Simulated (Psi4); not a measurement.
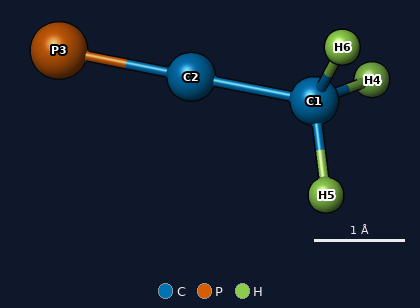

*The structure as given in the input (ball-and-stick view, seen at a tilt; atoms are numbered from 1 in the order of the input).*

Energy and gradient calculation, with input and output: C2H3P

The run: energy and gradient calculation of C2H3P (1-phosphapropyne), SMILES CC#P. Method and program: CAM-B3LYP/def2-SVPD, RKS (Psi4 1.11).

The geometry comes from this level: GFN2-xTB.

Input file (job.py)
```python
import psi4

psi4.set_memory('1600 MB')
psi4.set_num_threads(1)
psi4.core.set_output_file('run.log', False)

geom = psi4.geometry("""
0 1
C     -0.307070     0.378420    -0.252970
C      0.501330    -0.611540     0.412090
P      1.366720    -1.683000     1.126570
H     -1.115860    -0.102770    -0.806950
H      0.299170     0.955060    -0.954190
H     -0.744280     1.063820     0.475440
symmetry c1
""")

psi4.set_options({
    'puream': True,
    'e_convergence': 1e-09,
    'd_convergence': 1e-08,
    'scf_type': 'pk',
    'dft_radial_points': 99,
    'dft_spherical_points': 590,
})

E, wfn = psi4.gradient('cam-b3lyp/def2-SVPD', molecule=geom, return_wfn=True)
psi4.oeprop(wfn, 'LOWDIN_CHARGES', 'MULLIKEN_CHARGES', 'WIBERG_LOWDIN_INDICES')
print('gradient / Eh bohr^-1')
print(E.np.round(6))
print(f'energy = {wfn.energy():.10f} Eh')
```

Run as:
```bash
python job.py
```

The program's output
```
gradient() will perform analytic gradient computation.

   => Loading Basis Set <=

    Name: DEF2-SVPD
    Role: ORBITAL
    Keyword: BASIS

         ---------------------------------------------------------
                                   SCF
                              RKS Reference
                        1 Threads,   1525 MiB Core
         ---------------------------------------------------------

  ==> Geometry <==

    Molecular point group: c1
    Full point group: C1

    Geometry (in Angstrom), charge = 0, multiplicity = 1:

       Center              X                  Y                   Z               Mass
    ------------   -----------------  -----------------  -----------------  -----------------
         C           -1.050043243488     1.292173490256    -0.865202447425    12.000000000000
         C           -0.241643243488     0.302213490256    -0.200142447425    12.000000000000
         P            0.623746756512    -0.769246509744     0.514337552575    30.973761998420
         H           -1.858833243488     0.810983490256    -1.419182447425     1.007825032230
         H           -0.443803243488     1.868813490256    -1.566422447425     1.007825032230
         H           -1.487253243488     1.977573490256    -0.136792447425     1.007825032230

  Running in c1 symmetry.

  Rotational constants: A =      5.32057  B =      0.16846  C =      0.16845 [cm^-1]
  Rotational constants: A = 159506.76489  B =   5050.15569  C =   5050.11854 [MHz]
  Nuclear repulsion =   80.771875287102290

  Charge       = 0
  Multiplicity = 1
  Electrons    = 30
  Nalpha       = 15
  Nbeta        = 15

  ==> Algorithm <==

  SCF Algorithm Type is PK.
  DIIS enabled.
  MOM disabled.
  Fractional occupation disabled.
  Guess Type is SAD.
  Energy threshold   = 1.00e-09
  Density threshold  = 1.00e-08
  Integral threshold = 1.00e-12

  ==> Primary Basis <==

  Basis Set: DEF2-SVPD
    Blend: DEF2-SVPD
    Number of shells: 38
    Number of basis functions: 88
    Number of Cartesian functions: 94
    Spherical Harmonics?: true
    Max angular momentum: 2

  ==> DFT Potential <==

   => LibXC <=

    Version 7.1.2

   => Composite Functional: CAM-B3LYP <=

    CAM-B3LYP Hyb-GGA Exchange-Correlation Functional

    Deriv               =              1
    GGA                 =           TRUE
    Meta                =          FALSE

    Exchange Hybrid     =           TRUE
    MP2 Hybrid          =          FALSE

   => Exchange Functionals <=

    0.3500         Becke 88 [omega = 0.3300]
    0.4600   Short-range recipe for B88 functional - erf [omega = 0.3300]

   => Exact (HF) Exchange <=

    0.4600            HF,LR [omega = 0.3300]
    0.1900               HF

   => Correlation Functionals <=

    0.1900   Vosko, Wilk & Nusair (VWN5)
    0.8100   Lee, Yang & Parr

   => LibXC Density Thresholds  <==

    XC_HYB_GGA_XC_CAM_B3LYP:  1.00E-14

   => Molecular Quadrature <=

    Radial Scheme          =       TREUTLER
    Pruning Scheme         =           NONE
    Nuclear Scheme         =       TREUTLER

    Blocking Scheme        =         OCTREE
    BS radius alpha        =              1
    Pruning alpha          =              1
    Radial Points          =             99
    Spherical Points       =            590
    Total Points           =         334460
    Total Blocks           =           2426
    Max Points             =            256
    Max Functions          =             87
    Weights Tolerance      =       1.00E-15

  ==> Integral Setup <==

  Using in-core PK algorithm.
   Calculation information:
      Number of atoms:                   6
      Number of AO shells:              38
      Number of primitives:             66
      Number of atomic orbitals:        94
      Number of basis functions:        88

      Integral cutoff                 1.00e-12
      Number of threads:                 1

  Performing in-core PK
  Using 23008458 doubles for integral storage.
  We computed 268428 shell quartets total.
  Whereas there are 274911 unique shell quartets.

  Computing range-separated integrals for PK
  We computed 268428 wK shell quartets total.
  Whereas there are 274911 wK unique shell quartets.

  ==> DiskJK: Disk-Based J/K Matrices <==

    J tasked:                  Yes
    K tasked:                  Yes
    wK tasked:                 Yes
    Omega:               3.300E-01
    Memory [MiB]:              457
    Schwarz Cutoff:          1E-12

  Cached 50.0% of DFT collocation blocks in 0.394 [GiB].

  Minimum eigenvalue in the overlap matrix is 2.0249148251E-04.
  Reciprocal condition number of the overlap matrix is 2.4965346787E-05.
    Using symmetric orthogonalization.

  ==> Pre-Iterations <==

  SCF Guess: Superposition of Atomic Densities via on-the-fly atomic UHF (no occupation information).

   -------------------------
    Irrep   Nso     Nmo
   -------------------------
     A         88      88
   -------------------------
    Total      88      88
   -------------------------

  ==> Iterations <==

                        Total Energy        Delta E     RMS |[F,P]|

   @RKS iter SAD:  -418.52959162690939   -4.18530e+02   0.00000e+00
   @RKS iter   1:  -418.89675950494808   -3.67168e-01   7.17250e-03 ADIIS/DIIS
   @RKS iter   2:  -418.60905515708941    2.87704e-01   1.01599e-02 ADIIS/DIIS
   @RKS iter   3:  -419.10257891649587   -4.93524e-01   1.69149e-03 ADIIS/DIIS
   @RKS iter   4:  -419.11494630701668   -1.23674e-02   4.49571e-04 ADIIS/DIIS
   @RKS iter   5:  -419.11566686611155   -7.20559e-04   1.00522e-04 ADIIS/DIIS
   @RKS iter   6:  -419.11571164221760   -4.47761e-05   2.99343e-05 DIIS
   @RKS iter   7:  -419.11571556530345   -3.92309e-06   6.46394e-06 DIIS
   @RKS iter   8:  -419.11571575194057   -1.86637e-07   2.74731e-07 DIIS
   @RKS iter   9:  -419.11571575260285   -6.62283e-10   6.10303e-08 DIIS
   @RKS iter  10:  -419.11571575263980   -3.69482e-11   1.00855e-08 DIIS
   @RKS iter  11:  -419.11571575263997   -1.70530e-13   2.21151e-09 DIIS
  Energy and wave function converged.

  ==> Post-Iterations <==

   Electrons on quadrature grid:
      Ntotal   =   29.9999998790 ; deviation = -1.210e-07

    Orbital Energies [Eh]
    ---------------------

    Doubly Occupied:

       1A    -77.115888     2A    -10.290298     3A    -10.285276
       4A     -6.615138     5A     -4.780653     6A     -4.780650
       7A     -4.778827     8A     -0.859032     9A     -0.742588
      10A     -0.555360    11A     -0.510209    12A     -0.510037
      13A     -0.408320    14A     -0.317698    15A     -0.317658

    Virtual:

      16A      0.009840    17A      0.009850    18A      0.047911
      19A      0.096132    20A      0.120668    21A      0.143866
      22A      0.143888    23A      0.169686    24A      0.169740
      25A      0.180269    26A      0.219826    27A      0.219963
      28A      0.251981    29A      0.264667    30A      0.264752
      31A      0.282932    32A      0.282947    33A      0.319008
      34A      0.360557    35A      0.371090    36A      0.371107
      37A      0.378158    38A      0.397922    39A      0.403865
      40A      0.404073    41A      0.405451    42A      0.466357
      43A      0.466799    44A      0.468419    45A      0.516804
      46A      0.517520    47A      0.517592    48A      0.535018
      49A      0.535113    50A      0.685858    51A      0.784220
      52A      0.784604    53A      0.819469    54A      0.819563
      55A      0.869777    56A      0.897151    57A      0.897420
      58A      0.978523    59A      1.004741    60A      1.004839
      61A      1.034053    62A      1.059421    63A      1.060249
      64A      1.067258    65A      1.139138    66A      1.140731
      67A      1.146687    68A      1.307544    69A      1.460643
      70A      1.587981    71A      1.588184    72A      1.715993
      73A      1.829042    74A      1.829190    75A      1.908459
      76A      1.908482    77A      2.017465    78A      2.018018
      79A      2.124719    80A      2.332210    81A      2.332560
      82A      2.346073    83A      2.706863    84A      2.707010
      85A      2.764251    86A      3.095716    87A      3.095881
      88A      3.105987

    Final Occupation by Irrep:
              A
    DOCC [    15 ]
    NA   [    15 ]
    NB   [    15 ]

  @RKS Final Energy:  -419.11571575263997

   => Energetics <=

    Nuclear Repulsion Energy =             80.7718752871022900
    One-Electron Energy =                -735.9586506494099467
    Two-Electron Energy =                 262.3319885752924279
    DFT Exchange-Correlation Energy =     -26.2609289656246894
    Empirical Dispersion Energy =           0.0000000000000000
    VV10 Nonlocal Energy =                  0.0000000000000000
    Total Energy =                       -419.1157157526399715

Computation Completed

Properties will be evaluated at   0.000000,   0.000000,   0.000000 [a0]

Properties computed using the SCF density matrix

 Multipole Moments:

 ------------------------------------------------------------------------------------
     Multipole            Electronic (a.u.)      Nuclear  (a.u.)        Total (a.u.)
 ------------------------------------------------------------------------------------

 L = 1.  Multiply by 2.5417464519 to convert [e a0] to [Debye]
 Dipole X            :          3.7904078           -4.1267977           -0.3363899
 Dipole Y            :         -4.6639100            5.0739046            0.4099947
 Dipole Z            :          3.1239441           -3.4003797           -0.2764356
 Magnitude           :                                                    0.5980555

 ------------------------------------------------------------------------------------

	total time  =         19 seconds =       0.32 minutes

         ------------------------------------------------------------
                                   SCF GRAD
         ------------------------------------------------------------

  ==> Geometry <==

    Molecular point group: c1
    Full point group: C1

    Geometry (in Angstrom), charge = 0, multiplicity = 1:

       Center              X                  Y                   Z               Mass
    ------------   -----------------  -----------------  -----------------  -----------------
         C           -1.050043243488     1.292173490256    -0.865202447425    12.000000000000
         C           -0.241643243488     0.302213490256    -0.200142447425    12.000000000000
         P            0.623746756512    -0.769246509744     0.514337552575    30.973761998420
         H           -1.858833243488     0.810983490256    -1.419182447425     1.007825032230
         H           -0.443803243488     1.868813490256    -1.566422447425     1.007825032230
         H           -1.487253243488     1.977573490256    -0.136792447425     1.007825032230

  Nuclear repulsion =   80.771875287102290

  ==> Basis Set <==

  Basis Set: DEF2-SVPD
    Blend: DEF2-SVPD
    Number of shells: 38
    Number of basis functions: 88
    Number of Cartesian functions: 94
    Spherical Harmonics?: true
    Max angular momentum: 2

  ==> DirectJKGrad: Integral-Direct SCF Gradients <==

    Gradient:                    1
    J tasked:                  Yes
    K tasked:                  Yes
    wK tasked:                 Yes
    Omega:               3.300E-01
    Integrals threads:           1
    Schwarz Cutoff:          1E-12

  ==> DFT Potential <==

   => LibXC <=

    Version 7.1.2

   => Composite Functional: CAM-B3LYP <=

    CAM-B3LYP Hyb-GGA Exchange-Correlation Functional

    Deriv               =              1
    GGA                 =           TRUE
    Meta                =          FALSE

    Exchange Hybrid     =           TRUE
    MP2 Hybrid          =          FALSE

   => Exchange Functionals <=

    0.3500         Becke 88 [omega = 0.3300]
    0.4600   Short-range recipe for B88 functional - erf [omega = 0.3300]

   => Exact (HF) Exchange <=

    0.4600            HF,LR [omega = 0.3300]
    0.1900               HF

   => Correlation Functionals <=

    0.1900   Vosko, Wilk & Nusair (VWN5)
    0.8100   Lee, Yang & Parr

   => LibXC Density Thresholds  <==

    XC_HYB_GGA_XC_CAM_B3LYP:  1.00E-14

   => Molecular Quadrature <=

    Radial Scheme          =       TREUTLER
    Pruning Scheme         =           NONE
    Nuclear Scheme         =       TREUTLER

    Blocking Scheme        =         OCTREE
    BS radius alpha        =              1
    Pruning alpha          =              1
    Radial Points          =             99
    Spherical Points       =            590
    Total Points           =         334460
    Total Blocks           =           2426
    Max Points             =            256
    Max Functions          =             87
    Weights Tolerance      =       1.00E-15

  -Total Gradient:
     Atom            X                  Y                   Z
    ------   -----------------  -----------------  -----------------
       1        0.001920596993    -0.002147453548     0.001721896882
       2       -0.016269559596     0.020514787965    -0.013542813555
       3        0.008433379765    -0.010677865641     0.007015544024
       4        0.004528156881     0.000730285450     0.003230856488
       5       -0.001636547440    -0.003958659280     0.003988853219
       6        0.003023487515    -0.004460476078    -0.002414774070

	total time  =          8 seconds =       0.13 minutes

Properties will be evaluated at   0.000000,   0.000000,   0.000000 [a0]
OEProp: No title given, name of density matrix used for the following properties is 'SCF density'
  Mulliken Charges: (a.u.)
   Center  Symbol    Alpha    Beta     Spin     Total
       1     C     2.73893  2.73893  0.00000  0.52214
       2     C     3.12824  3.12824  0.00000 -0.25648
       3     P     7.56782  7.56782  0.00000 -0.13564
       4     H     0.52124  0.52124  0.00000 -0.04247
       5     H     0.52184  0.52184  0.00000 -0.04369
       6     H     0.52193  0.52193  0.00000 -0.04386

   Total alpha = 15.00000, Total beta = 15.00000, Total charge =  0.00000

  Lowdin Charges: (a.u.)
   Center  Symbol    Alpha    Beta     Spin     Total
       1     C     3.00870  3.00870  0.00000 -0.01739
       2     C     3.29841  3.29841  0.00000 -0.59682
       3     P     7.18564  7.18564  0.00000  0.62871
       4     H     0.50229  0.50229  0.00000 -0.00458
       5     H     0.50247  0.50247  0.00000 -0.00494
       6     H     0.50249  0.50249  0.00000 -0.00498

  Total alpha = 15.00000, Total beta = 15.00000, Total charge =  0.00000

  Wiberg Bond Indices using Orthogonal Lowdin Orbitals:

  Irrep: 1 Size: 6 x 6

                 1                   2                   3                   4                   5

    1     0.00000000000000     1.56163963541278     0.40401730185688     0.89390254201582     0.89442983363259
    2     1.56163963541278     0.00000000000000     3.09238993248959     0.22633257685713     0.22614354247245
    3     0.40401730185688     3.09238993248959     0.00000000000000     0.03584229750445     0.03577152358153
    4     0.89390254201582     0.22633257685713     0.03584229750445     0.00000000000000     0.14211446567087
    5     0.89442983363259     0.22614354247245     0.03577152358153     0.14211446567087     0.00000000000000
    6     0.89448711019301     0.22613673303198     0.03575866275872     0.14210230967668     0.14212497632081

                 6

    1     0.89448711019301
    2     0.22613673303198
    3     0.03575866275872
    4     0.14210230967668
    5     0.14212497632081
    6     0.00000000000000

  Atomic Valences:

 #  #
 Irrep: 1
      1:    4.648476423111085
      2:    5.332642420263937
      3:    3.603779718191173
      4:    1.440294191724952
      5:    1.440584341678248
      6:    1.440609791981203
```

Standard output
```
gradient / Eh bohr^-1
[[ 0.001921 -0.002147  0.001722]
 [-0.01627   0.020515 -0.013543]
 [ 0.008433 -0.010678  0.007016]
 [ 0.004528  0.00073   0.003231]
 [-0.001637 -0.003959  0.003989]
 [ 0.003023 -0.00446  -0.002415]]
energy = -419.1157157526 Eh
```

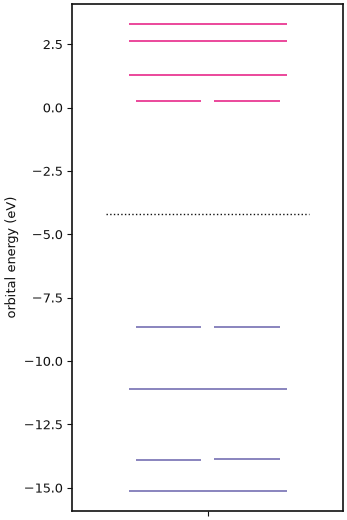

*Orbital energies near the frontier; the dotted line parts filled from empty levels, and levels within 0.02 eV of each other stand side by side.*

Highest filled −8.64 eV, lowest empty 0.27 eV, 8.91 eV apart.

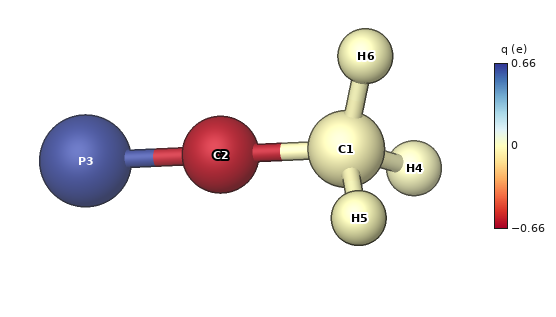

*Löwdin charges, as the colour of each atom (ball-and-stick view, seen at a tilt; atoms are numbered from 1 in the order of the input).*

By element: C −0.60 to −0.02, P +0.63 and H 0.00 e.

Key numbers

```tsv
quantity	value
outcome	converged
total energy	−419.115716 hartree
basis functions	88
largest force	1.516 eV/Å
HOMO	−8.64 eV
LUMO	0.27 eV
dipole moment	1.52 D
hardware	1 thread of Intel Xeon @ 2.50GHz (Skylake/Cascade Lake), 16 GiB of memory available, shared host
wall time	29 s
peak memory	0.8 GiB
```
